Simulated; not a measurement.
## Molecular dynamics, with input and output: HfNH3BrCl3 (part 1 of 4)

The run: molecular dynamics of HfNH3BrCl3. Method and program: RKS PBE/def2-SVP.

It belongs to a series of runs on one base structure; here: dynamics from the highest image of the converged band. Figures and captions count atoms from 1; the log counts them from 0 in places.

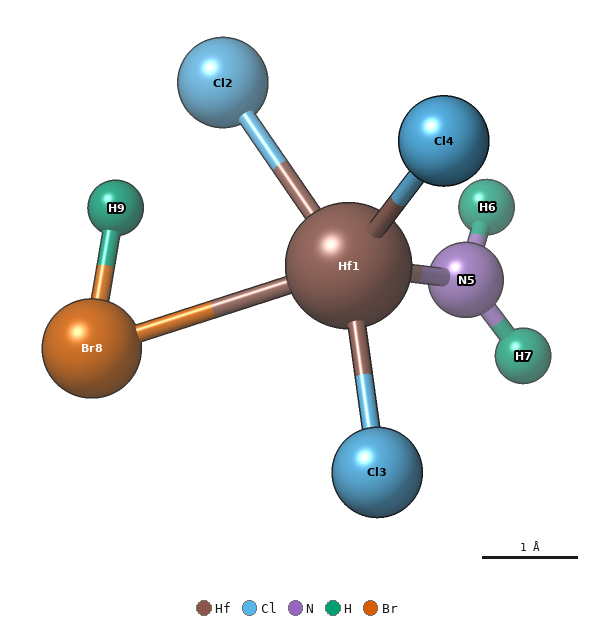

*The starting structure (ball-and-stick view, seen at a tilt; atoms are numbered from 1 in the order of the input). Sticks mark near contacts.*

**Input file**
```yaml
crystal:
  periodic: [false, false, false]
  atoms:
    - { symbol: Hf, position_ang: [-0.014034, 0.400287, -0.152015] }
    - { symbol: Cl, position_ang: [-0.908998, 0.622102, 2.236482] }
    - { symbol: Cl, position_ang: [1.649351, 0.417357, -1.836815] }
    - { symbol: Cl, position_ang: [-1.687926, 1.76033, -1.108494] }
    - { symbol: "N", position_ang: [-0.542441, -1.522744, -0.318649] }
    - { symbol: H, position_ang: [-1.301304, -1.965779, 0.21381] }
    - { symbol: H, position_ang: [-0.194076, -2.173935, -1.031608] }
    - { symbol: Br, position_ang: [2.199206, 1.035992, 1.572066] }
    - { symbol: H, position_ang: [0.818623, 0.903591, 2.341425] }
basis:
  gaussian: { orbitals: def2-SVP }
hamiltonian:
  xc: pbe
md:
  timestep: 0.5
  n_steps: 200
  ensemble: nve
  temperature: 100.0
  initial_velocities: maxwell_boltzmann
  seed: 5162
```

Hardware: 4 threads of Arm Neoverse V2, 24 GiB of memory available, shared host.

Launch command:
```bash
dft run input.yaml --threads 4 --pin off --max-ram 5120MiB --backend cpu --events-out ev --progress --plain --runs-dir out
```

**What the program printed**
```
Engine: dft, aarch64-unknown-linux-gnu
Functional definition: PBE
  parameter kappa = 0.804
  parameter beta = 0.06672455060314922
  exchange = pbe_x(kappa = kappa, mu = beta*pi^2/3)
  correlation = pbe_c(beta = beta)
1590 factors; their error is unknown
mean field evaluation 1: about -110409.7192 eV, gradient 6.8e1 eV
mean field evaluation 2: about -110331.1921 eV, gradient 1.7e2 eV
mean field evaluation 4: about -110417.9339 eV, gradient 2.2e1 eV
mean field evaluation 8: about -110419.3167 eV, gradient 1.6e-1 eV
mean field evaluation 16: about -110419.1677 eV, gradient 7.6e-4 eV
mean field -110419.16769135 eV, -4057.8295678571 hartree, gradient 1.6e-5 eV, S^2 0.000000; 0 other end points of the search recorded, 0 dependent functions left out
the calculation of the forces begins
reference -110419.16777019 eV, -4057.8295707543 hartree; 54, 54 occupied and 93, 93 virtual orbitals, 1590 factors
md step     0: t =     0.00 fs  T =   100.0 K  F+E_penalty+E_count = -110419.16769135 eV  E_kin = 0.090482 eV  conserved = -110419.07720935 eV  (31 SCF iters)
these checks for a lower state are left out or cut short: starts, cluster_reference, orbital_swaps, neighbouring_geometries, increment
1590 factors; their error is unknown
mean field -110419.16679179 eV, -4057.8295347987 hartree, gradient 1.5e-5 eV, S^2 0.000000; 0 other end points of the search recorded, 0 dependent functions left out
the calculation of the forces begins
reference -110419.16687063 eV, -4057.8295376962 hartree; 54, 54 occupied and 93, 93 virtual orbitals, 1590 factors
md step     1: t =     0.50 fs  T =    99.0 K  F+E_penalty+E_count = -110419.16679179 eV  E_kin = 0.089609 eV  conserved = -110419.07718253 eV  (32 SCF iters)
[... from here on the SCF iterations and repeated set-up lines of each step are left out, up to the last step ...]
md step     2: t =     1.00 fs  T =    95.9 K  F+E_penalty+E_count = -110419.16389264 eV  E_kin = 0.086790 eV  conserved = -110419.07710230 eV  (32 SCF iters)
md step     3: t =     1.50 fs  T =    92.0 K  F+E_penalty+E_count = -110419.16024724 eV  E_kin = 0.083244 eV  conserved = -110419.07700283 eV  (32 SCF iters)
md step     4: t =     2.00 fs  T =    88.9 K  F+E_penalty+E_count = -110419.15739123 eV  E_kin = 0.080458 eV  conserved = -110419.07693294 eV  (32 SCF iters)
md step     5: t =     2.50 fs  T =    87.8 K  F+E_penalty+E_count = -110419.15639695 eV  E_kin = 0.079468 eV  conserved = -110419.07692907 eV  (31 SCF iters)
md step     6: t =     3.00 fs  T =    88.8 K  F+E_penalty+E_count = -110419.15732336 eV  E_kin = 0.080331 eV  conserved = -110419.07699224 eV  (32 SCF iters)
md step     7: t =     3.50 fs  T =    90.7 K  F+E_penalty+E_count = -110419.15919962 eV  E_kin = 0.082112 eV  conserved = -110419.07708762 eV  (32 SCF iters)
md step     8: t =     4.00 fs  T =    92.2 K  F+E_penalty+E_count = -110419.16055042 eV  E_kin = 0.083384 eV  conserved = -110419.07716671 eV  (32 SCF iters)
md step     9: t =     4.50 fs  T =    91.7 K  F+E_penalty+E_count = -110419.16013541 eV  E_kin = 0.082941 eV  conserved = -110419.07719474 eV  (32 SCF iters)
md step    10: t =     5.00 fs  T =    88.8 K  F+E_penalty+E_count = -110419.15749269 eV  E_kin = 0.080328 eV  conserved = -110419.07716447 eV  (32 SCF iters)
md step    11: t =     5.50 fs  T =    84.0 K  F+E_penalty+E_count = -110419.15306388 eV  E_kin = 0.075970 eV  conserved = -110419.07709402 eV  (32 SCF iters)
md step    12: t =     6.00 fs  T =    78.4 K  F+E_penalty+E_count = -110419.14793097 eV  E_kin = 0.070918 eV  conserved = -110419.07701294 eV  (31 SCF iters)
md step    13: t =     6.50 fs  T =    73.4 K  F+E_penalty+E_count = -110419.14335572 eV  E_kin = 0.066405 eV  conserved = -110419.07695023 eV  (32 SCF iters)
md step    14: t =     7.00 fs  T =    70.1 K  F+E_penalty+E_count = -110419.14031951 eV  E_kin = 0.063393 eV  conserved = -110419.07692611 eV  (32 SCF iters)
md step    15: t =     7.50 fs  T =    68.8 K  F+E_penalty+E_count = -110419.13920234 eV  E_kin = 0.062255 eV  conserved = -110419.07694725 eV  (32 SCF iters)
md step    16: t =     8.00 fs  T =    69.3 K  F+E_penalty+E_count = -110419.13967097 eV  E_kin = 0.062664 eV  conserved = -110419.07700676 eV  (32 SCF iters)
md step    17: t =     8.50 fs  T =    70.4 K  F+E_penalty+E_count = -110419.14079069 eV  E_kin = 0.063706 eV  conserved = -110419.07708514 eV  (31 SCF iters)
md step    18: t =     9.00 fs  T =    70.9 K  F+E_penalty+E_count = -110419.14133973 eV  E_kin = 0.064186 eV  conserved = -110419.07715407 eV  (32 SCF iters)
md step    19: t =     9.50 fs  T =    69.7 K  F+E_penalty+E_count = -110419.14025864 eV  E_kin = 0.063074 eV  conserved = -110419.07718433 eV  (52 SCF iters)
md step    20: t =    10.00 fs  T =    66.3 K  F+E_penalty+E_count = -110419.13710355 eV  E_kin = 0.059946 eV  conserved = -110419.07715801 eV  (32 SCF iters)
md step    21: t =    10.50 fs  T =    61.0 K  F+E_penalty+E_count = -110419.13231356 eV  E_kin = 0.055233 eV  conserved = -110419.07708035 eV  (32 SCF iters)
md step    22: t =    11.00 fs  T =    55.4 K  F+E_penalty+E_count = -110419.12711302 eV  E_kin = 0.050129 eV  conserved = -110419.07698363 eV  (32 SCF iters)
md step    23: t =    11.50 fs  T =    50.9 K  F+E_penalty+E_count = -110419.12300463 eV  E_kin = 0.046090 eV  conserved = -110419.07691463 eV  (32 SCF iters)
md step    24: t =    12.00 fs  T =    48.8 K  F+E_penalty+E_count = -110419.12105286 eV  E_kin = 0.044144 eV  conserved = -110419.07690909 eV  (32 SCF iters)
md step    25: t =    12.50 fs  T =    49.0 K  F+E_penalty+E_count = -110419.12134367 eV  E_kin = 0.044374 eV  conserved = -110419.07696920 eV  (31 SCF iters)
md step    26: t =    13.00 fs  T =    50.7 K  F+E_penalty+E_count = -110419.12295130 eV  E_kin = 0.045889 eV  conserved = -110419.07706219 eV  (32 SCF iters)
md step    27: t =    13.50 fs  T =    52.3 K  F+E_penalty+E_count = -110419.12443290 eV  E_kin = 0.047292 eV  conserved = -110419.07714113 eV  (32 SCF iters)
md step    28: t =    14.00 fs  T =    52.4 K  F+E_penalty+E_count = -110419.12454471 eV  E_kin = 0.047373 eV  conserved = -110419.07717145 eV  (32 SCF iters)
md step    29: t =    14.50 fs  T =    50.4 K  F+E_penalty+E_count = -110419.12278229 eV  E_kin = 0.045637 eV  conserved = -110419.07714539 eV  (32 SCF iters)
md step    30: t =    15.00 fs  T =    46.9 K  F+E_penalty+E_count = -110419.11951714 eV  E_kin = 0.042438 eV  conserved = -110419.07707950 eV  (31 SCF iters)
md step    31: t =    15.50 fs  T =    42.8 K  F+E_penalty+E_count = -110419.11575350 eV  E_kin = 0.038751 eV  conserved = -110419.07700259 eV  (32 SCF iters)
md step    32: t =    16.00 fs  T =    39.5 K  F+E_penalty+E_count = -110419.11268383 eV  E_kin = 0.035741 eV  conserved = -110419.07694257 eV  (32 SCF iters)
md step    33: t =    16.50 fs  T =    37.9 K  F+E_penalty+E_count = -110419.11124342 eV  E_kin = 0.034324 eV  conserved = -110419.07691935 eV  (32 SCF iters)
md step    34: t =    17.00 fs  T =    38.5 K  F+E_penalty+E_count = -110419.11179715 eV  E_kin = 0.034858 eV  conserved = -110419.07693944 eV  (32 SCF iters)
md step    35: t =    17.50 fs  T =    40.9 K  F+E_penalty+E_count = -110419.11402996 eV  E_kin = 0.037034 eV  conserved = -110419.07699638 eV  (33 SCF iters)
md step    36: t =    18.00 fs  T =    44.2 K  F+E_penalty+E_count = -110419.11705072 eV  E_kin = 0.039979 eV  conserved = -110419.07707177 eV  (33 SCF iters)
md step    37: t =    18.50 fs  T =    47.0 K  F+E_penalty+E_count = -110419.11968899 eV  E_kin = 0.042550 eV  conserved = -110419.07713879 eV  (33 SCF iters)
md step    38: t =    19.00 fs  T =    48.4 K  F+E_penalty+E_count = -110419.12092046 eV  E_kin = 0.043751 eV  conserved = -110419.07716963 eV  (33 SCF iters)
md step    39: t =    19.50 fs  T =    47.7 K  F+E_penalty+E_count = -110419.12029887 eV  E_kin = 0.043152 eV  conserved = -110419.07714676 eV  (33 SCF iters)
md step    40: t =    20.00 fs  T =    45.5 K  F+E_penalty+E_count = -110419.11821550 eV  E_kin = 0.041141 eV  conserved = -110419.07707467 eV  (33 SCF iters)
md step    41: t =    20.50 fs  T =    42.9 K  F+E_penalty+E_count = -110419.11581288 eV  E_kin = 0.038829 eV  conserved = -110419.07698380 eV  (33 SCF iters)
md step    42: t =    21.00 fs  T =    41.5 K  F+E_penalty+E_count = -110419.11450587 eV  E_kin = 0.037587 eV  conserved = -110419.07691897 eV  (32 SCF iters)
md step    43: t =    21.50 fs  T =    42.4 K  F+E_penalty+E_count = -110419.11529507 eV  E_kin = 0.038380 eV  conserved = -110419.07691487 eV  (32 SCF iters)
md step    44: t =    22.00 fs  T =    45.6 K  F+E_penalty+E_count = -110419.11824261 eV  E_kin = 0.041268 eV  conserved = -110419.07697417 eV  (32 SCF iters)
md step    45: t =    22.50 fs  T =    50.1 K  F+E_penalty+E_count = -110419.12243289 eV  E_kin = 0.045367 eV  conserved = -110419.07706561 eV  (32 SCF iters)
md step    46: t =    23.00 fs  T =    54.5 K  F+E_penalty+E_count = -110419.12644576 eV  E_kin = 0.049302 eV  conserved = -110419.07714383 eV  (32 SCF iters)
md step    47: t =    23.50 fs  T =    57.3 K  F+E_penalty+E_count = -110419.12904903 eV  E_kin = 0.051874 eV  conserved = -110419.07717525 eV  (32 SCF iters)
md step    48: t =    24.00 fs  T =    58.1 K  F+E_penalty+E_count = -110419.12972295 eV  E_kin = 0.052571 eV  conserved = -110419.07715230 eV  (32 SCF iters)
md step    49: t =    24.50 fs  T =    57.1 K  F+E_penalty+E_count = -110419.12879282 eV  E_kin = 0.051702 eV  conserved = -110419.07709103 eV  (32 SCF iters)
md step    50: t =    25.00 fs  T =    55.5 K  F+E_penalty+E_count = -110419.12719350 eV  E_kin = 0.050175 eV  conserved = -110419.07701888 eV  (31 SCF iters)
md step    51: t =    25.50 fs  T =    54.2 K  F+E_penalty+E_count = -110419.12604396 eV  E_kin = 0.049081 eV  conserved = -110419.07696290 eV  (32 SCF iters)
md step    52: t =    26.00 fs  T =    54.5 K  F+E_penalty+E_count = -110419.12622289 eV  E_kin = 0.049282 eV  conserved = -110419.07694093 eV  (52 SCF iters)
md step    53: t =    26.50 fs  T =    56.5 K  F+E_penalty+E_count = -110419.12807823 eV  E_kin = 0.051119 eV  conserved = -110419.07695916 eV  (31 SCF iters)
md step    54: t =    27.00 fs  T =    60.0 K  F+E_penalty+E_count = -110419.13132451 eV  E_kin = 0.054313 eV  conserved = -110419.07701175 eV  (32 SCF iters)
md step    55: t =    27.50 fs  T =    64.2 K  F+E_penalty+E_count = -110419.13513772 eV  E_kin = 0.058056 eV  conserved = -110419.07708186 eV  (31 SCF iters)
md step    56: t =    28.00 fs  T =    67.7 K  F+E_penalty+E_count = -110419.13842680 eV  E_kin = 0.061282 eV  conserved = -110419.07714478 eV  (32 SCF iters)
md step    57: t =    28.50 fs  T =    69.7 K  F+E_penalty+E_count = -110419.14022594 eV  E_kin = 0.063051 eV  conserved = -110419.07717455 eV  (32 SCF iters)
md step    58: t =    29.00 fs  T =    69.6 K  F+E_penalty+E_count = -110419.14009843 eV  E_kin = 0.062944 eV  conserved = -110419.07715433 eV  (32 SCF iters)
md step    59: t =    29.50 fs  T =    67.7 K  F+E_penalty+E_count = -110419.13838670 eV  E_kin = 0.061299 eV  conserved = -110419.07708772 eV  (32 SCF iters)
md step    60: t =    30.00 fs  T =    65.4 K  F+E_penalty+E_count = -110419.13614219 eV  E_kin = 0.059140 eV  conserved = -110419.07700256 eV  (32 SCF iters)
md step    61: t =    30.50 fs  T =    63.8 K  F+E_penalty+E_count = -110419.13468550 eV  E_kin = 0.057745 eV  conserved = -110419.07694098 eV  (32 SCF iters)
md step    62: t =    31.00 fs  T =    64.1 K  F+E_penalty+E_count = -110419.13496248 eV  E_kin = 0.058027 eV  conserved = -110419.07693573 eV  (31 SCF iters)
md step    63: t =    31.50 fs  T =    66.4 K  F+E_penalty+E_count = -110419.13704675 eV  E_kin = 0.060056 eV  conserved = -110419.07699045 eV  (31 SCF iters)
md step    64: t =    32.00 fs  T =    69.6 K  F+E_penalty+E_count = -110419.14009377 eV  E_kin = 0.063018 eV  conserved = -110419.07707553 eV  (32 SCF iters)
md step    65: t =    32.50 fs  T =    72.5 K  F+E_penalty+E_count = -110419.14278507 eV  E_kin = 0.065637 eV  conserved = -110419.07714806 eV  (32 SCF iters)
md step    66: t =    33.00 fs  T =    73.8 K  F+E_penalty+E_count = -110419.14398220 eV  E_kin = 0.066806 eV  conserved = -110419.07717629 eV  (32 SCF iters)
md step    67: t =    33.50 fs  T =    73.0 K  F+E_penalty+E_count = -110419.14322125 eV  E_kin = 0.066068 eV  conserved = -110419.07715341 eV  (32 SCF iters)
md step    68: t =    34.00 fs  T =    70.4 K  F+E_penalty+E_count = -110419.14083255 eV  E_kin = 0.063737 eV  conserved = -110419.07709517 eV  (32 SCF iters)
md step    69: t =    34.50 fs  T =    67.1 K  F+E_penalty+E_count = -110419.13771005 eV  E_kin = 0.060682 eV  conserved = -110419.07702784 eV  (32 SCF iters)
md step    70: t =    35.00 fs  T =    64.0 K  F+E_penalty+E_count = -110419.13490508 eV  E_kin = 0.057929 eV  conserved = -110419.07697626 eV  (31 SCF iters)
md step    71: t =    35.50 fs  T =    62.2 K  F+E_penalty+E_count = -110419.13323089 eV  E_kin = 0.056274 eV  conserved = -110419.07695685 eV  (32 SCF iters)
md step    72: t =    36.00 fs  T =    61.9 K  F+E_penalty+E_count = -110419.13299790 eV  E_kin = 0.056023 eV  conserved = -110419.07697489 eV  (32 SCF iters)
md step    73: t =    36.50 fs  T =    62.9 K  F+E_penalty+E_count = -110419.13392806 eV  E_kin = 0.056904 eV  conserved = -110419.07702400 eV  (32 SCF iters)
md step    74: t =    37.00 fs  T =    64.3 K  F+E_penalty+E_count = -110419.13525436 eV  E_kin = 0.058166 eV  conserved = -110419.07708809 eV  (32 SCF iters)
md step    75: t =    37.50 fs  T =    65.0 K  F+E_penalty+E_count = -110419.13598194 eV  E_kin = 0.058838 eV  conserved = -110419.07714380 eV  (32 SCF iters)
md step    76: t =    38.00 fs  T =    64.2 K  F+E_penalty+E_count = -110419.13525925 eV  E_kin = 0.058092 eV  conserved = -110419.07716704 eV  (32 SCF iters)
md step    77: t =    38.50 fs  T =    61.5 K  F+E_penalty+E_count = -110419.13275139 eV  E_kin = 0.055608 eV  conserved = -110419.07714306 eV  (32 SCF iters)
md step    78: t =    39.00 fs  T =    57.2 K  F+E_penalty+E_count = -110419.12885596 eV  E_kin = 0.051779 eV  conserved = -110419.07707745 eV  (32 SCF iters)
md step    79: t =    39.50 fs  T =    52.6 K  F+E_penalty+E_count = -110419.12460513 eV  E_kin = 0.047607 eV  conserved = -110419.07699862 eV  (32 SCF iters)
md step    80: t =    40.00 fs  T =    48.9 K  F+E_penalty+E_count = -110419.12122277 eV  E_kin = 0.044277 eV  conserved = -110419.07694601 eV  (32 SCF iters)
md step    81: t =    40.50 fs  T =    47.1 K  F+E_penalty+E_count = -110419.11951963 eV  E_kin = 0.042572 eV  conserved = -110419.07694782 eV  (32 SCF iters)
md step    82: t =    41.00 fs  T =    46.9 K  F+E_penalty+E_count = -110419.11946652 eV  E_kin = 0.042464 eV  conserved = -110419.07700271 eV  (32 SCF iters)
md step    83: t =    41.50 fs  T =    47.7 K  F+E_penalty+E_count = -110419.12021890 eV  E_kin = 0.043139 eV  conserved = -110419.07707977 eV  (32 SCF iters)
md step    84: t =    42.00 fs  T =    48.0 K  F+E_penalty+E_count = -110419.12058366 eV  E_kin = 0.043445 eV  conserved = -110419.07713880 eV  (32 SCF iters)
md step    85: t =    42.50 fs  T =    46.9 K  F+E_penalty+E_count = -110419.11963142 eV  E_kin = 0.042478 eV  conserved = -110419.07715370 eV  (52 SCF iters)
md step    86: t =    43.00 fs  T =    44.2 K  F+E_penalty+E_count = -110419.11710474 eV  E_kin = 0.039982 eV  conserved = -110419.07712314 eV  (32 SCF iters)
md step    87: t =    43.50 fs  T =    40.2 K  F+E_penalty+E_count = -110419.11345298 eV  E_kin = 0.036388 eV  conserved = -110419.07706538 eV  (32 SCF iters)
md step    88: t =    44.00 fs  T =    36.0 K  F+E_penalty+E_count = -110419.10955999 eV  E_kin = 0.032554 eV  conserved = -110419.07700585 eV  (32 SCF iters)
md step    89: t =    44.50 fs  T =    32.5 K  F+E_penalty+E_count = -110419.10635242 eV  E_kin = 0.029387 eV  conserved = -110419.07696557 eV  (32 SCF iters)
md step    90: t =    45.00 fs  T =    30.4 K  F+E_penalty+E_count = -110419.10446342 eV  E_kin = 0.027507 eV  conserved = -110419.07695617 eV  (32 SCF iters)
md step    91: t =    45.50 fs  T =    29.9 K  F+E_penalty+E_count = -110419.10404202 eV  E_kin = 0.027063 eV  conserved = -110419.07697901 eV  (32 SCF iters)
md step    92: t =    46.00 fs  T =    30.6 K  F+E_penalty+E_count = -110419.10472852 eV  E_kin = 0.027702 eV  conserved = -110419.07702617 eV  (32 SCF iters)
md step    93: t =    46.50 fs  T =    31.7 K  F+E_penalty+E_count = -110419.10578244 eV  E_kin = 0.028701 eV  conserved = -110419.07708176 eV  (32 SCF iters)
md step    94: t =    47.00 fs  T =    32.3 K  F+E_penalty+E_count = -110419.10633729 eV  E_kin = 0.029212 eV  conserved = -110419.07712558 eV  (32 SCF iters)
md step    95: t =    47.50 fs  T =    31.6 K  F+E_penalty+E_count = -110419.10572684 eV  E_kin = 0.028589 eV  conserved = -110419.07713765 eV  (32 SCF iters)
md step    96: t =    48.00 fs  T =    29.5 K  F+E_penalty+E_count = -110419.10378922 eV  E_kin = 0.026681 eV  conserved = -110419.07710848 eV  (32 SCF iters)
md step    97: t =    48.50 fs  T =    26.5 K  F+E_penalty+E_count = -110419.10100286 eV  E_kin = 0.023956 eV  conserved = -110419.07704704 eV  (32 SCF iters)
md step    98: t =    49.00 fs  T =    23.6 K  F+E_penalty+E_count = -110419.09833501 eV  E_kin = 0.021354 eV  conserved = -110419.07698116 eV  (31 SCF iters)
md step    99: t =    49.50 fs  T =    22.0 K  F+E_penalty+E_count = -110419.09680842 eV  E_kin = 0.019863 eV  conserved = -110419.07694495 eV  (33 SCF iters)
md step   100: t =    50.00 fs  T =    22.1 K  F+E_penalty+E_count = -110419.09698211 eV  E_kin = 0.020024 eV  conserved = -110419.07695844 eV  (33 SCF iters)
md step   101: t =    50.50 fs  T =    23.9 K  F+E_penalty+E_count = -110419.09865090 eV  E_kin = 0.021637 eV  conserved = -110419.07701380 eV  (32 SCF iters)
md step   102: t =    51.00 fs  T =    26.4 K  F+E_penalty+E_count = -110419.10096352 eV  E_kin = 0.023883 eV  conserved = -110419.07708025 eV  (32 SCF iters)
md step   103: t =    51.50 fs  T =    28.5 K  F+E_penalty+E_count = -110419.10288801 eV  E_kin = 0.025764 eV  conserved = -110419.07712380 eV  (32 SCF iters)
```

Cost: the PBE/def2-SVP dynamics run behind this (9 atoms in its input) took 8.2 min (wall time) on 4 threads of Arm Neoverse V2. The machine was shared with other jobs. The program was a development build.
